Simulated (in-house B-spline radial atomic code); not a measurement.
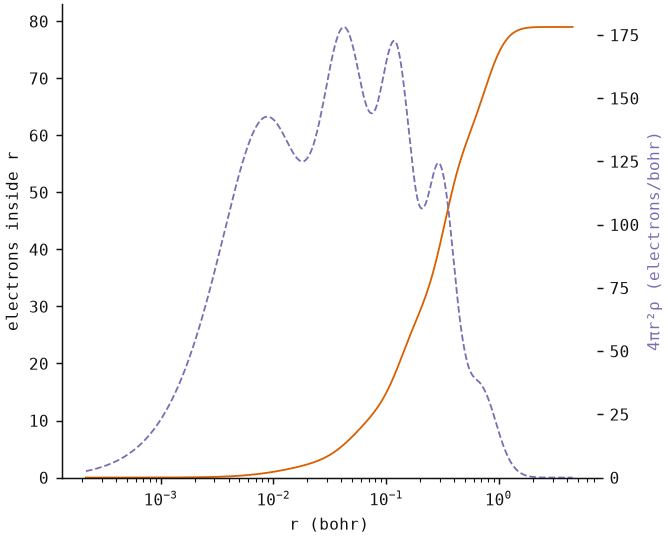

System: the U¹³⁺ ion, configuration [Xe] 4f14 5d10 6s1. Computed with an in-house B-spline radial code: Dirac-Coulomb OLYP, spherical fractional occupations, Fermi nucleus, basis-set limit.

The plot shows the number of electrons inside radius r (solid) and the radial density 4πr²ρ (dashed).

**Read the plot.**

The count levels off at 79 electrons. Half of them lie within 0.289 bohr, 90 % within 0.851 bohr and 99 % within 1.41 bohr. The radial density has minima at 0.018, 0.074 and 0.21 bohr, where the count stands at 2.1, 10.9 and 30.1; these part the shells that the density resolves.

The calculation behind this needed 2.2 s of wall time on one thread (processor not recorded).
